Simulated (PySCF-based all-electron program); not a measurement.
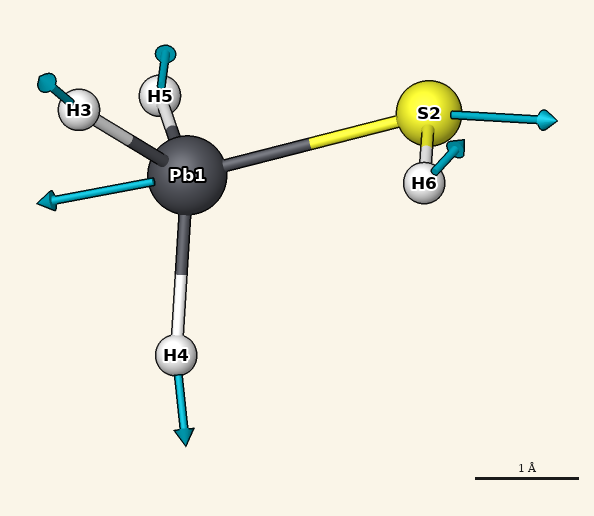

Arrows show the forces on the atoms, 20 Å of arrow for 1 eV/Å; forces under a tenth of the largest aren't drawn. Level of theory: PBE, all-electron, scalar-relativistic (Koelling-Harmon), large uncontracted Gaussian sets (PySCF-based all-electron program).

Q: Along which bond is the force strongest?

A: Pb1–S2, now 2.515 Å: the forces push its atoms apart, so a first step downhill lengthens it.

List the force components in the frame of the picture (x right, y up, z towards the viewer), in eV/Å.

```csv
atom,Fx,Fy,Fz
Pb1,−0.06,−0.01,−0.02
S2,0.05,0.00,0.04
H3,−0.02,0.01,0.03
H4,0.00,−0.04,0.00
H5,0.00,0.02,−0.03
H6,0.02,0.02,−0.02
```
